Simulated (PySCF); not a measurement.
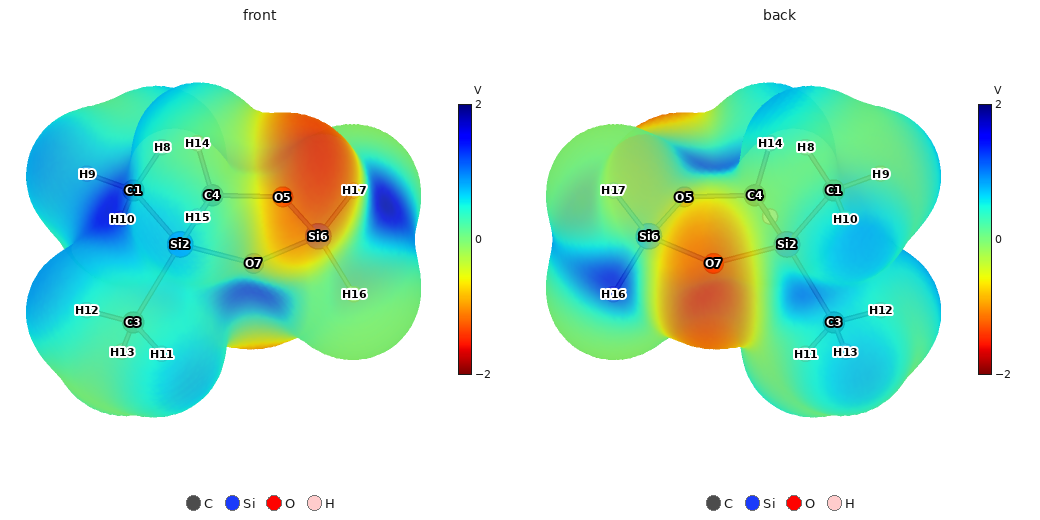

*C3H10O2Si2. The molecular electrostatic potential painted on the density surface at 0.002 e/bohr³, seen from the front and from behind; the colour scale runs from red (negative) to blue (positive).*

Geometry: GFN2-xTB.

These are results of PySCF, PBE0/pcSseg-1, SCF density, gas phase, non-relativistic, not measurements.

```xyz
17

C    -0.5073    1.3897    1.5622
Si   -0.3585    0.1866    0.1044
C    -2.0362   -0.3096   -0.6262
C     0.7710   -1.3313    0.4946
O     1.9001   -1.2436   -0.3601
Si    1.9949    0.0043   -1.3956
O     0.6045    0.8181   -1.0583
H     0.4626    1.6968    1.9415
H    -1.0625    0.9394    2.3785
H    -1.0403    2.2845    1.2571
H    -1.9321   -0.9645   -1.4861
H    -2.6442   -0.8184    0.1146
H    -2.5807    0.5725   -0.9477
H     1.1370   -1.3489    1.5247
H     0.2876   -2.2937    0.3064
H     1.8988   -0.4533   -2.7710
H     3.0982    0.8833   -1.0490
```

Question: Where is the surface potential most negative and most positive?

Answer: The most negative region (about −1.5 V) lies over O5, the most positive (about +1.5 V) over Si2 and Si6. O5 is a likely acceptor of a hydrogen bond.

Question: What dipole moment does the calculation give?

Answer: Its dipole moment is 1.67 D.

Timing: the PBE0/pcSseg-1 NMR shielding run behind this (17 atoms in its input) took 1.8 min (wall time) on one thread of Intel Xeon at 2.5 GHz, with a peak memory of 0.83 GiB. The host was shared, so the time is rough.
